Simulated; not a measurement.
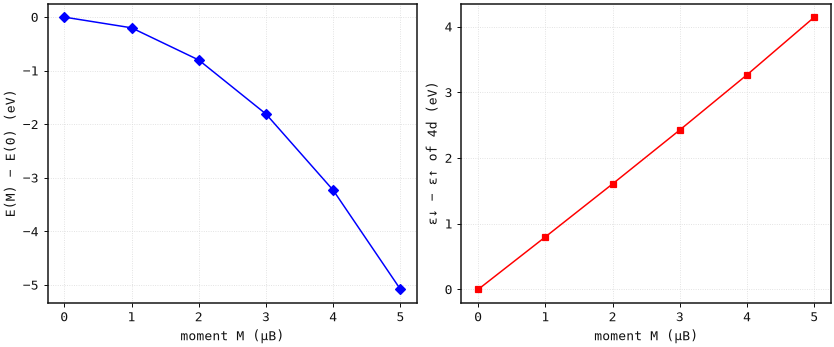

For Ru³⁺ in [Kr] 4d5, the spin moment of the 4d shell is fixed at a series of values. All numbers are computed, not measured: scalar-relativistic Kohn-Sham, PBEsol, spin-polarised, spherical densities, point nucleus (the in-house radial solver). The plot shows the energy and the exchange splitting.

**Describe both curves.**

The energy falls with the moment, to −5.08 eV at M = 5 μB, the largest moment run, in line with Hund's first rule (at fractional spins the functional's fractional-spin error adds to the fall). A fit E = −I M²/4 gives an exchange integral I of about 0.81 eV, and the exchange splitting grows nearly in proportion to M, to 4.15 eV (0.83 eV per μB).

Run times: 6 timed runs behind this took 0.19 to 0.22 s of wall time each (median 0.19 s), on one thread (processor not recorded).
